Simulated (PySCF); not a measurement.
**PH3 (phosphine): CCSD(T)/def2-SVPD (max memory mb 1860)**

What is the vertical singlet–triplet gap of PH3 (phosphine) at CCSD(T)/def2-SVPD (max memory mb 1860)? Input form: a Python script.

The results are computed with PySCF 2.14.0.

### 1 The molecule

The species is PH3 (4 atoms), meant as a singlet with charge 0. SMILES: `P`. Geometry: relaxed at PBE0-D4/def2-TZVP.

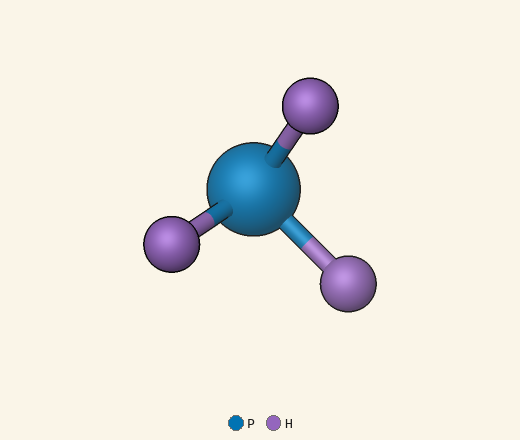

Viewed from a chosen angle; phosphorus blue, hydrogen purple.

### 2 A single-point energy at CCSD(T)/def2-SVPD (max memory mb 1860)

The input, calc.py:

```python
from pyscf import gto, scf, cc

mol = gto.M(
    atom='P 0.346000 -0.326500 -0.332800; H 0.630900 -0.034000 1.027000; H -1.005500 -0.663000 -0.057200; H 0.028700 1.023500 -0.636900',
    max_memory=1860,
    verbose=3,
    basis='def2-svpd',
)

mf = scf.RHF(mol)
mf.conv_tol = 1e-10
mf.kernel()
if not mf.converged:
    mf = mf.newton().run(mf.mo_coeff, mf.mo_occ)

mycc = cc.CCSD(mf, frozen=5)
mycc.kernel()
e_t = mycc.ccsd_t()
energy = mycc.e_tot + e_t
print(f'total energy: {energy:.8f} hartree')
```

On the command line:

```console
OMP_NUM_THREADS=1 python calc.py
```

Log:

```text
converged SCF energy = -342.366321349584
E(CCSD) = -342.5375059689301  E_corr = -0.1711846193456015
CCSD(T) correction = -0.00467154530971937
total energy: -342.54217751 hartree
```

It took 1.7 s on 1 thread of Arm Neoverse N1, shared host; peak memory 0.13 GiB.

### 3 The triplet, same level

The input, job.py:

```python
from pyscf import gto, scf, cc

system = gto.M(
    atom='P 0.346000 -0.326500 -0.332800; H 0.630900 -0.034000 1.027000; H -1.005500 -0.663000 -0.057200; H 0.028700 1.023500 -0.636900',
    basis='def2-svpd',
    spin=2,
    verbose=3,
    max_memory=1860,
)

myscf = scf.UHF(system)
myscf.conv_tol = 1e-10
myscf.kernel()
if not myscf.converged:
    myscf = myscf.newton().run(myscf.mo_coeff, myscf.mo_occ)

mycc = cc.CCSD(myscf, frozen=5)
mycc.kernel()
e_t = mycc.ccsd_t()
energy = mycc.e_tot + e_t
print('E(%s) = %.9f' % ('CCSD(T)', energy))
```

On the command line:

```console
OMP_NUM_THREADS=1 python job.py
```

Log:

```text
WARN: HOMO 0.0888511526091298 >= LUMO -0.30006860505774

WARN: HOMO -0.117794926424354 >= LUMO -0.164172614295255

converged SCF energy = -342.118509666871  <S^2> = 2.0054703  2S+1 = 3.0036446
E(UCCSD) = -342.2779529820779  E_corr = -0.1594433152074254
UCCSD(T) correction = -0.00561483652029424
E(CCSD(T)) = -342.283567819
```

Run time: 5.1 s. Hardware: 1 thread of Arm Neoverse N1, shared host; peak memory 0.25 GiB.

### 4 Summary of results

At CCSD(T)/def2-SVPD (max memory mb 1860), 5 core orbitals frozen:

| quantity | value |
| --- | --- |
| singlet: total energy | -342.54218 Eh |
| singlet: dipole moment (Hartree–Fock density) | 0.69 D |
| singlet: HOMO energy (Hartree–Fock orbitals) | -10.54 eV |
| singlet: LUMO energy (Hartree–Fock orbitals) | 3.05 eV |
| singlet: HOMO–LUMO gap (Hartree–Fock orbitals) | 13.60 eV |
| singlet: correlation energy (5 core orbitals frozen) | -175.9 mEh |
| singlet: (T) correction | -4.67 mEh |
| singlet: T1 diagnostic | 0.013 |
| triplet: total energy | -342.28357 Eh |
| triplet: dipole moment (Hartree–Fock density) | 0.16 D |
| triplet: HOMO energy (Hartree–Fock orbitals) (highest over α and β) | -2.81 eV |
| triplet: LUMO energy (Hartree–Fock orbitals) (lowest over α and β) | -2.64 eV |
| triplet: correlation energy (5 core orbitals frozen) | -165.1 mEh |
| triplet: (T) correction | -5.61 mEh |
| triplet: ⟨S²⟩ of the reference determinant | 2.005 |
| triplet: T1 diagnostic | 0.022 |
| vertical energy of the triplet above the singlet | 7.037 eV |

What this shows: At this shape the triplet lies 7.04 eV (679 kJ/mol) above the singlet. Mulliken charges (singlet) of the mean-field density run from -0.12 on P1 to +0.04 on H4; in a basis this large or diffuse they mean little. The triples (singlet) make up 2.7 % of the correlation energy. The triples (triplet) make up 3.4 % of the correlation energy.
